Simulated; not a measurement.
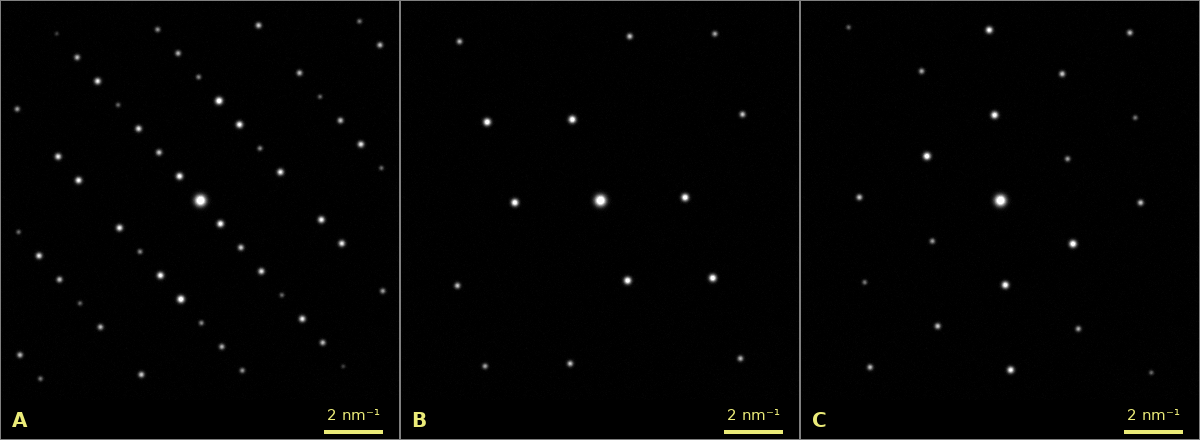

Simulated selected-area electron diffraction patterns (300 kV, kinematic approximation, thin crystal, B = 0.5 Å² for all atoms).

All three come from MnAt₂, space group P-3m1 (No. 164), a = 4.167 Å, c = 9.109 Å (hexagonal axes). Structure: coordinates from a relaxation at fixed volume with DFT PBEsol, scalar-relativistic, plane waves, PAW; the starting structure was generated, so it need not be a known form of this composition.

```json
{"atom": "Mn", "site": "1a", "symmetry": "-3m.", "x": "0.0000", "y": "0.0000", "z": "0.0000"}
{"atom": "At", "site": "2d", "symmetry": "3m.", "x": "0.3333", "y": "0.6667", "z": "0.1879"}
```

Q: Assign the zone axes [100], [101], [121] to A, B and C.

A: A is [100]: rectangular net of 0 0 1 at d = 9.11 Å and 0 1 0 at d = 3.61 Å, at 90.0°. B is [121]: centred rectangular net of 1 -1 1 at d = 3.36 Å and 1 0 -1 at d = 3.36 Å, at 72.8°. C is [101]: centred rectangular net of 0 1 0 at d = 3.61 Å and 1 0 -1 at d = 3.36 Å, at 62.3°.

The PBEsol fixed-volume relaxation behind this (3 atoms in its input) took 50 s of wall time on 4 threads (processor not recorded). The command was `dft run input.yaml --threads 4 --pin off --max-ram 4096MiB --backend cpu --events-out ev --progress --plain --runs-dir out`. The program was a development build.
